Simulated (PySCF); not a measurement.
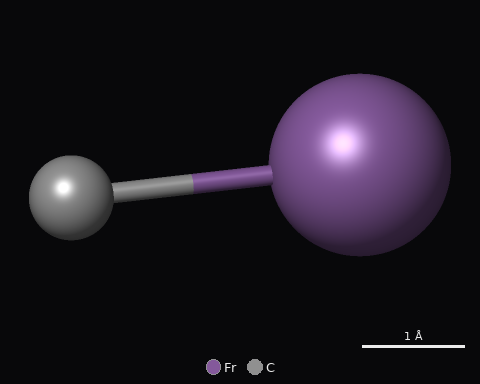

A diatomic species, drawn at its HF/jorge-DZP-DKH (UHF) bond length. The species is neutral and a spin quartet. Singly occupied orbitals: π↑↑ σ↑. Program: PySCF 2.14.0; spin-free X2C-1e, Gaussian nucleus.

Give the equilibrium distance, the harmonic wavenumber and the dissociation energy to ground-configuration atoms with CCSD(T)/jorge-DZP-DKH (UHF); HF/jorge-DZP-DKH (UHF); wB97X/jorge-DZP-DKH (UKS).

The species is CFr.

```tsv
level	r_e (Å)	ω_e (cm⁻¹)	D_e (eV)
CCSD(T)/jorge-DZP-DKH (UHF)	2.845	332	1.87
HF/jorge-DZP-DKH (UHF)	2.890	321	1.53
wB97X/jorge-DZP-DKH (UKS)	2.805	343	−1.55
```
